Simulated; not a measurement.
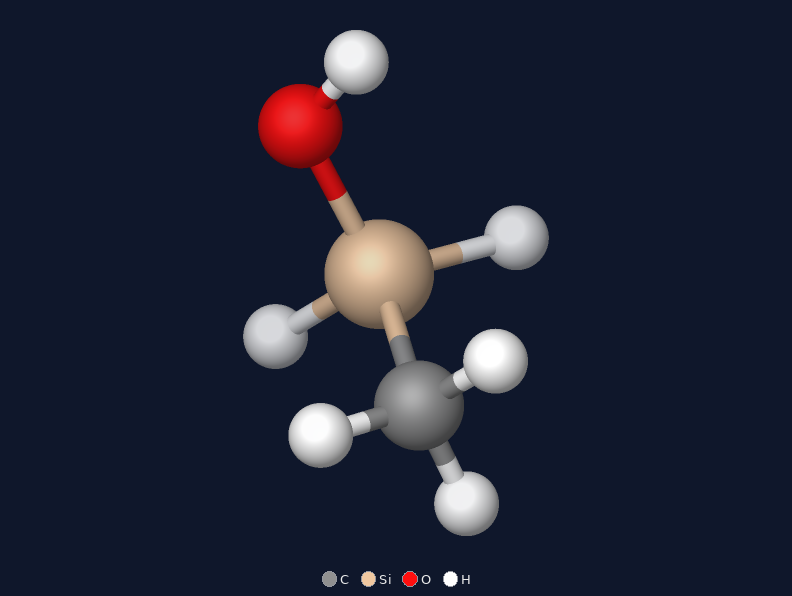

The picture shows a molecular structure as a ball-and-stick model. Every bond is drawn as one stick, whatever its order.

**What is the molecular formula?**

CH₆OSi, 9 atoms: 1 carbon, 6 hydrogen, 1 oxygen and 1 silicon.

**Give a SMILES string for it.**

C[SiH2]O

**Count the bonded pairs by element.**

3 C–H, 2 Si–H, 1 C–Si, 1 O–Si, 1 O–H.

**What is the point group of this geometry?**

C1.

**Name functional groups in it.**

Among them: Si–H bond, Si–O bond.

The parts below concern this one geometry. Atoms keep their numbers from picture to picture. The computed structure is the end point of a PBE0-D4/def2-TZVP optimisation.

**Shape**

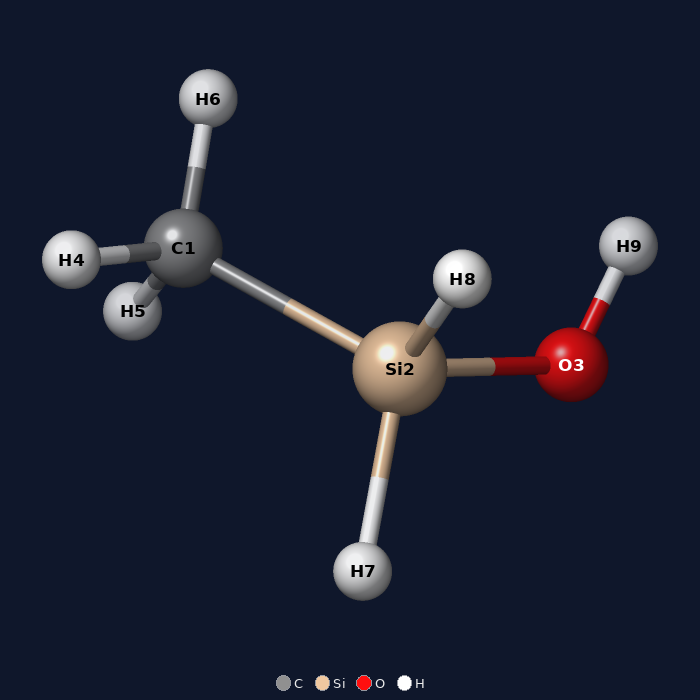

The atoms are numbered.

Which atoms are bonded, and how long are the bonds?

| bond | length (Å) | order |
| --- | --- | --- |
| C1–Si2 | 1.863 | single |
| C1–H4 | 1.094 | single |
| C1–H5 | 1.093 | single |
| C1–H6 | 1.093 | single |
| Si2–O3 | 1.652 | single |
| Si2–H7 | 1.483 | single |
| Si2–H8 | 1.492 | single |
| O3–H9 | 0.957 | single |

**Vibrations**

Harmonic vibrations computed with RKS PBE0-D4/def2-TZVP at a stationary point of the same level.

**List the wavenumbers.**

21 modes: 167, 171, 254, 497, 676, 696, 756, 844, 880, 902, 949, 967, 1276, 1445, 1448, 2188, 2238, 3046, 3127, 3137, 3930 cm⁻¹.

**Charges**

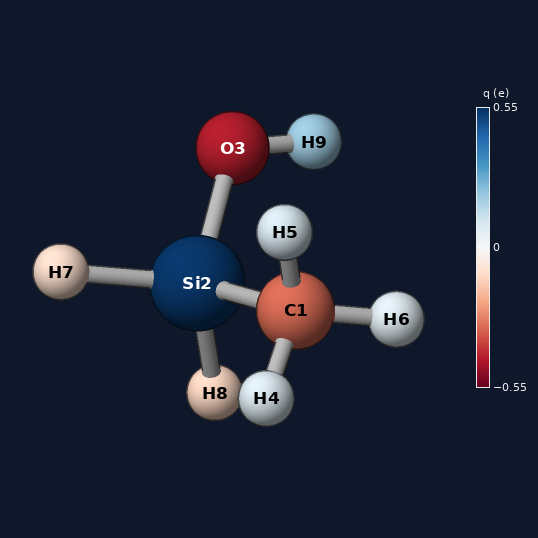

Atoms are coloured by their Mulliken charges. Properties computed with RKS r2SCAN-D4/def2-TZVPP.

Give the Mulliken charges atom by atom.

| atom | value (e) |
| --- | --- |
| C1 | −0.31 |
| Si2 | 0.53 |
| O3 | −0.43 |
| H4 | 0.07 |
| H5 | 0.08 |
| H6 | 0.06 |
| H7 | −0.09 |
| H8 | −0.11 |
| H9 | 0.19 |

**Electronic properties**

Properties computed with RKS ωB97M-V/def2-TZVPP.

**Estimate the dipole moment.**

1.68 D.

**Give the HOMO–LUMO gap at this level.**

12.75 eV.

**Estimate the HOMO energy (Kohn–Sham orbital).**

−10.73 eV.

**Estimate the vertical ionisation energy.**

10.89 eV.

Mulliken values depend strongly on the basis set and can even reverse the polarity of a bond.

Wall-clock times with 9 atoms in the input: r2SCAN-D4/def2-TZVPP single point, 7.5 s; wB97M-V/def2-TZVPP single point, 9 s; PBE0-D4/def2-TZVP relaxation, 23 s; wB97M-V/def2-TZVPP, 40 s; PBE0-D4/def2-TZVP vibrational analysis, 2.1 min. They ran on 2 threads (processor not recorded). Launch command: `dft run in.yaml --threads 2 --pin off --events-out ev --progress --plain --max-ram 32768MiB --backend cpu`. The times give a sense of scale, and aren't a controlled comparison. The program was a development build.
